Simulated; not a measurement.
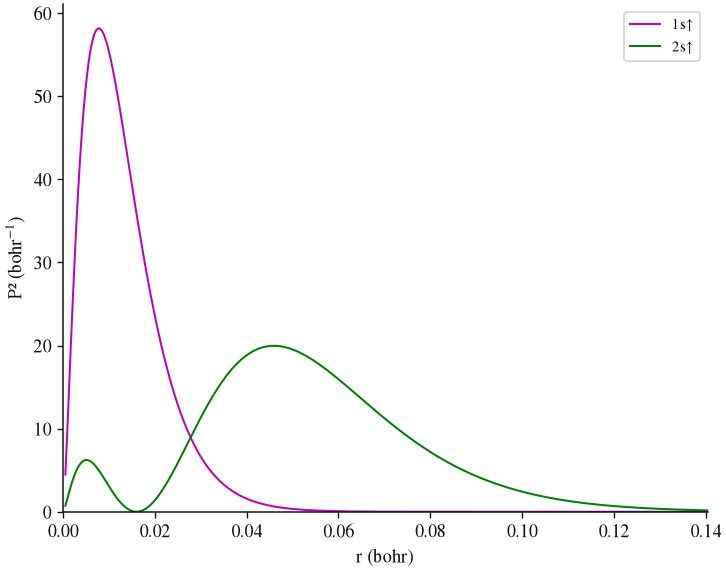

System: the Pu⁸⁸⁺ ion, configuration [He] 2s2 2p2 (high spin). Computed with the in-house radial solver: scalar-relativistic Kohn-Sham, LDA (Slater exchange, Perdew-Wang correlation), spin-polarised, spherical densities, finite nucleus.

The plot shows the radial probability densities P² of 2s up and 1s up.

Question: What does the plot show?

Answer: 1s up: outer maximum at 0.00782 bohr, ⟨r⟩ = 0.0132 bohr, 0 nodes, eigenvalue −133.5 keV; 2s up: outer maximum at 0.0460 bohr, ⟨r⟩ = 0.0540 bohr, 1 node, eigenvalue −33.21 keV.

The run behind this took 0.08 s (wall time) on one thread (processor not recorded).
